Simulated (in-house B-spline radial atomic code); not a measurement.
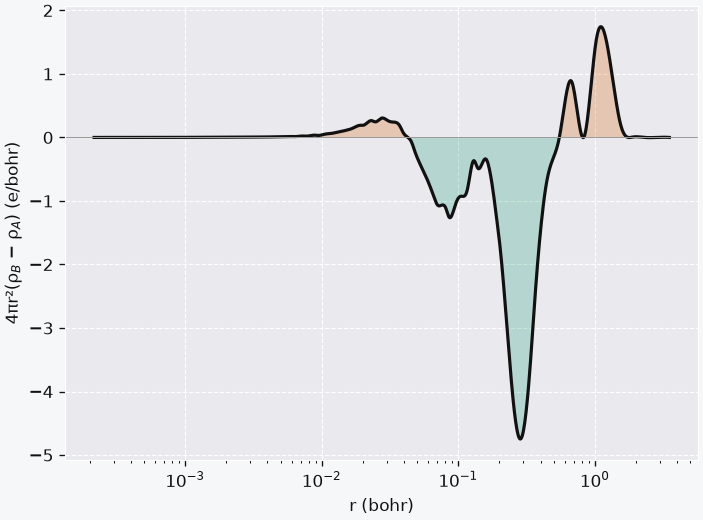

The Np⁶⁵⁺ ion was computed in two configurations: [Ar] 3d9 4d1 (3d3/2: 3, 3d5/2: 6, 4d5/2: 1); [Ar] 3d9 7p1 (3d3/2: 4, 3d5/2: 5, 7p3/2: 1). All numbers are computed, not measured: Dirac-Hartree-Fock, average of configuration, Fermi nucleus, basis-set limit (an in-house B-spline radial code).

The plot shows the radial density of run B less that of run A; on the logarithmic r axis, areas aren't charges.

> Assign A and B and describe the change of the density.

A is [Ar] 3d9 4d1 (3d3/2: 3, 3d5/2: 6, 4d5/2: 1); B is [Ar] 3d9 7p1 (3d3/2: 4, 3d5/2: 5, 7p3/2: 1). B holds 0.88 electrons more than A where the difference is positive (most at r = 1.1 bohr) and 0.88 electrons fewer where it is negative (most at r = 0.28 bohr), with no net change. The energy of B less that of A is 2549 eV.

Time and hardware: of two timed runs behind this, the shorter took 0.39 s of wall time and the longer 0.44 s, on one thread (processor not recorded).
